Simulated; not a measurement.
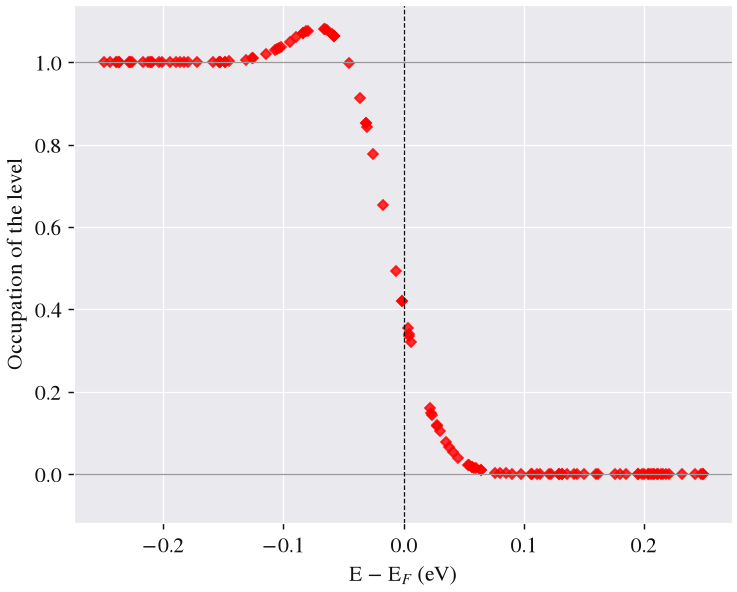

Occupations of the one-electron levels of the k mesh against their energy, from a run on TaTi3, space group Fm-3m, 4 atoms in the cell, with the program.

Question: Name the smearing function and its width.

Answer: cold (Marzari-Vanderbilt) smearing with a width of 0.05 eV. The occupations overshoot 1 below the Fermi level (up to 1.08) but never turn negative, and they are not symmetric about it.

The run behind this (4 atoms in its input) took 2.1 min of wall time on one thread of Arm Neoverse N1. The host was shared, and the program was a development build.
